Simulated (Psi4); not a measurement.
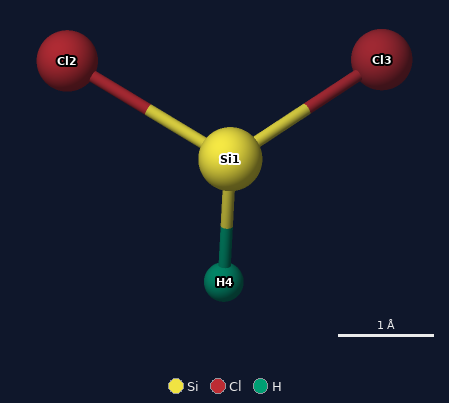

**Figure 1.** The structure (ball-and-stick view, seen on its broad side; atoms are numbered from 1 in the order of the input).

## Single-point calculation of SiHCl2

SiHCl2, multiplicity 2, computed with wB97X-D/def2-SVP, UKS (Psi4 1.11).

**The input (calc.in)**
```
memory 1600 MB

molecule {
  0 2
  Si     0.02399952     0.53422558    -1.83095564
  Cl    -2.85462028    -1.31978473    -3.58896786
  Cl    -0.66839613     4.32029187    -1.86497071
  H      2.38237773     0.04535343    -3.22217202
  units bohr
  symmetry c1
}

set {
  basis     def2-SVP
  reference uks
}

result = energy('wb97x-d')
```

Run on 1 thread of Intel Xeon (Granite Rapids), 64 GiB of memory available, shared host.

Command:
```bash
psi4 -n 1 calc.in calc.out
```

**Output**
```
Psi4 1.11 release

   => Loading Basis Set <=

    Name: DEF2-SVP
    Role: ORBITAL
    Keyword: BASIS

   => WB97X-D: Empirical Dispersion <=

    Chai and Head-Gordon Dispersion Correction

        s6 =       1.000000

         ---------------------------------------------------------
                                   SCF
                              UKS Reference
                        1 Threads,   1525 MiB Core
         ---------------------------------------------------------

  ==> Geometry <==

    Molecular point group: c1
    Full point group: C1

    Geometry (in Bohr), charge = 0, multiplicity = 2:

       Center              X                  Y                   Z               Mass
    ------------   -----------------  -----------------  -----------------  -----------------
         SI           1.238318218140    -0.677996538183     0.647651129853    27.976926534650
         CL          -1.640301581860    -2.532006848183    -1.110361090147    34.968852682000
         CL           0.545922568140     3.108069751817     0.613636059853    34.968852682000
         H            3.596696428140    -1.166868688183    -0.743565250147     1.007825032230

  Running in c1 symmetry.

  Rotational constants: A =      0.53030  B =      0.08643  C =      0.07521 [cm^-1]
  Rotational constants: A =  15898.04184  B =   2590.99835  C =   2254.73742 [MHz]
  Nuclear repulsion =  180.917515677137999

  Charge       = 0
  Multiplicity = 2
  Electrons    = 49
  Nalpha       = 25
  Nbeta        = 24

  ==> Algorithm <==

  SCF Algorithm Type is DF.
  DIIS enabled.
  MOM disabled.
  Fractional occupation disabled.
  Guess Type is SAD.
  Energy threshold   = 1.00e-06
  Density threshold  = 1.00e-06
  Integral threshold = 1.00e-12

  ==> Primary Basis <==

  Basis Set: DEF2-SVP
    Blend: DEF2-SVP
    Number of shells: 27
    Number of basis functions: 59
    Number of Cartesian functions: 62
    Spherical Harmonics?: true
    Max angular momentum: 2

  ==> DFT Potential <==

   => LibXC <=

    Version 7.1.2

   => Composite Functional: WB97X-D <=

    wB97X-D Hyb-GGA Exchange-Correlation Functional

    Deriv               =              1
    GGA                 =           TRUE
    Meta                =          FALSE

    Exchange Hybrid     =           TRUE
    MP2 Hybrid          =          FALSE

   => Exchange-Correlation Functionals <=

    1.0000   wB97X-D range-separated functional

   => Exact (HF) Exchange <=

    0.7780            HF,LR [omega = 0.2000]
    0.2220               HF

   => LibXC Density Thresholds  <==

    XC_HYB_GGA_XC_WB97X_D:  1.00E-14

   => Molecular Quadrature <=

    Radial Scheme          =       TREUTLER
    Pruning Scheme         =           NONE
    Nuclear Scheme         =       TREUTLER

    Blocking Scheme        =         OCTREE
    BS radius alpha        =              1
    Pruning alpha          =              1
    Radial Points          =             75
    Spherical Points       =            302
    Total Points           =          84836
    Total Blocks           =            709
    Max Points             =            252
    Max Functions          =             56
    Weights Tolerance      =       1.00E-15

   => Loading Basis Set <=

    Name: (DEF2-SVP AUX)
    Role: JKFIT
    Keyword: DF_BASIS_SCF

  ==> Integral Setup <==

  DFHelper Memory: AOs need 0.032 GiB; user supplied 1.004 GiB.
  SCF_SUBTYPE=INCORE selected. In-core MEM_DF algorithm will be used.
  Using in-core AOs.

  ==> MemDFJK: Density-Fitted J/K Matrices <==

    J tasked:                   Yes
    K tasked:                   Yes
    wK tasked:                  Yes
    Omega:                2.000E-01
    Memory [MiB]:              1028
    Algorithm:                 Core
    Schwarz Cutoff:           1E-12
    Mask sparsity (%):       2.3556
    Fitting Condition:        1E-10

   => Auxiliary Basis Set <=

  Basis Set: (DEF2-SVP AUX)
    Blend: DEF2-UNIVERSAL-JKFIT
    Number of shells: 120
    Number of basis functions: 402
    Number of Cartesian functions: 485
    Spherical Harmonics?: true
    Max angular momentum: 4

  Cached 100.0% of DFT collocation blocks in 0.113 [GiB].

  Minimum eigenvalue in the overlap matrix is 1.7551132278E-02.
  Reciprocal condition number of the overlap matrix is 4.9448422119E-03.
    Using symmetric orthogonalization.

  ==> Pre-Iterations <==

  SCF Guess: Superposition of Atomic Densities via on-the-fly atomic UHF (no occupation information).

   -------------------------
    Irrep   Nso     Nmo
   -------------------------
     A         59      59
   -------------------------
    Total      59      59
   -------------------------

  ==> Iterations <==

                           Total Energy        Delta E     RMS |[F,P]|

   @DF-UKS iter SAD: -1209.93602565700712   -1.20994e+03   0.00000e+00
   @DF-UKS iter   1: -1210.12500625240023   -1.88981e-01   3.31487e-03 DIIS/ADIIS
   @DF-UKS iter   2: -1210.13742557943647   -1.24193e-02   2.01865e-03 DIIS/ADIIS
   @DF-UKS iter   3: -1210.14467676147024   -7.25118e-03   3.32570e-04 DIIS/ADIIS
   @DF-UKS iter   4: -1210.14496322071341   -2.86459e-04   8.15857e-05 DIIS
   @DF-UKS iter   5: -1210.14499318448247   -2.99638e-05   2.29613e-05 DIIS
   @DF-UKS iter   6: -1210.14499635939274   -3.17491e-06   6.97226e-06 DIIS
   @DF-UKS iter   7: -1210.14499683171789   -4.72325e-07   1.77670e-06 DIIS
   @DF-UKS iter   8: -1210.14499685508758   -2.33697e-08   5.77956e-07 DIIS
  Energy and wave function converged.

  ==> Post-Iterations <==

   Electrons on quadrature grid:
      Nalpha   =   24.9999984266 ; deviation = -1.573e-06
      Nbeta    =   24.0000005265 ; deviation = 5.265e-07
      Ntotal   =   48.9999989531 ; deviation = -1.047e-06

   @Spin Contamination Metric:   1.641146473E-03
   @S^2 Expected:                7.500000000E-01
   @S^2 Observed:                7.516411465E-01
   @S   Expected:                5.000000000E-01
   @S   Observed:                5.000000000E-01

    Orbital Energies [Eh]
    ---------------------

    Alpha Occupied:

       1A   -101.687639     2A   -101.687593     3A    -66.337462
       4A     -9.596766     5A     -9.596744     6A     -7.348385
       7A     -7.348377     8A     -7.342506     9A     -7.342498
      10A     -7.341642    11A     -7.341633    12A     -5.469711
      13A     -3.818859    14A     -3.818138    15A     -3.814919
      16A     -0.956154    17A     -0.929987    18A     -0.636020
      19A     -0.505023    20A     -0.504170    21A     -0.464497
      22A     -0.428087    23A     -0.423404    24A     -0.413097
      25A     -0.305661

    Alpha Virtual:

      26A      0.081438    27A      0.085167    28A      0.131011
      29A      0.211371    30A      0.374855    31A      0.382471
      32A      0.412895    33A      0.428748    34A      0.453533
      35A      0.500886    36A      0.579725    37A      0.589976
      38A      0.667955    39A      0.726072    40A      0.792710
      41A      0.835124    42A      0.844897    43A      0.845681
      44A      0.846988    45A      0.855139    46A      0.894650
      47A      0.898565    48A      0.905191    49A      1.019694
      50A      1.030052    51A      1.043712    52A      1.061339
      53A      1.084442    54A      1.123410    55A      1.401374
      56A      1.415024    57A      1.648038    58A      1.677702
      59A      2.167531

    Beta Occupied:

       1A   -101.686871     2A   -101.686826     3A    -66.334098
       4A     -9.595895     5A     -9.595875     6A     -7.347014
       7A     -7.347007     8A     -7.341129     9A     -7.341116
      10A     -7.340614    11A     -7.340603    12A     -5.465883
      13A     -3.815677    14A     -3.813324    15A     -3.809439
      16A     -0.950687    17A     -0.925073    18A     -0.616484
      19A     -0.496970    20A     -0.495496    21A     -0.449637
      22A     -0.419220    23A     -0.418186    24A     -0.411287

    Beta Virtual:

      25A     -0.059806    26A      0.096467    27A      0.096624
      28A      0.144350    29A      0.213461    30A      0.376150
      31A      0.385492    32A      0.427711    33A      0.452984
      34A      0.474227    35A      0.530892    36A      0.598844
      37A      0.600330    38A      0.673993    39A      0.732719
      40A      0.800591    41A      0.838526    42A      0.848322
      43A      0.850770    44A      0.851444    45A      0.859045
      46A      0.901695    47A      0.906521    48A      0.910246
      49A      1.025613    50A      1.041489    51A      1.046899
      52A      1.068081    53A      1.088573    54A      1.129169
      55A      1.405671    56A      1.420069    57A      1.660567
      58A      1.687722    59A      2.178062

    Final Occupation by Irrep:
              A
    DOCC [    24 ]
    SOCC [     1 ]
    NA   [    25 ]
    NB   [    24 ]

  @DF-UKS Final Energy: -1210.14499685508758

   => Energetics <=

    Nuclear Repulsion Energy =            180.9175156771379989
    One-Electron Energy =               -2032.5309908740291576
    Two-Electron Energy =                 698.2741854235233632
    DFT Exchange-Correlation Energy =     -56.8050764010339790
    Empirical Dispersion Energy =          -0.0006306806855201
    VV10 Nonlocal Energy =                  0.0000000000000000
    Total Energy =                      -1210.1449968550875838

  UHF NO Occupations:
  HONO-2 :   23  A 1.9999088
  HONO-1 :   24  A 1.9994368
  HONO-0 :   25  A 1.0000000
  LUNO+0 :   26  A 0.0005632
  LUNO+1 :   27  A 0.0000912
  LUNO+2 :   28  A 0.0000769
  LUNO+3 :   29  A 0.0000357

Computation Completed

Properties will be evaluated at   0.000000,   0.000000,   0.000000 [a0]

Properties computed using the SCF density matrix

 Multipole Moments:

 ------------------------------------------------------------------------------------
     Multipole            Electronic (a.u.)      Nuclear  (a.u.)        Total (a.u.)
 ------------------------------------------------------------------------------------

 L = 1.  Multiply by 2.5417464519 to convert [e a0] to [Debye]
 Dipole X            :         -1.9436901            2.3287082            0.3850182
 Dipole Y            :          0.6755290           -0.8657509           -0.1902219
 Dipole Z            :          0.2545929           -0.1207749            0.1338180
 Magnitude           :                                                    0.4498117

 ------------------------------------------------------------------------------------

	total time  =          2 seconds =       0.03 minutes

    Psi4 run time: 0:00:02.01
```

**Key numbers**

| quantity | value |
| --- | --- |
| outcome | converged |
| total energy | −1210.144997 hartree |
| dispersion energy | −0.000631 hartree |
| basis functions | 59 |
| ⟨S²⟩ | 0.752 |
| dipole moment | 1.14 D |
| wall time | 2.8 s |
| peak memory | 0.35 GiB |
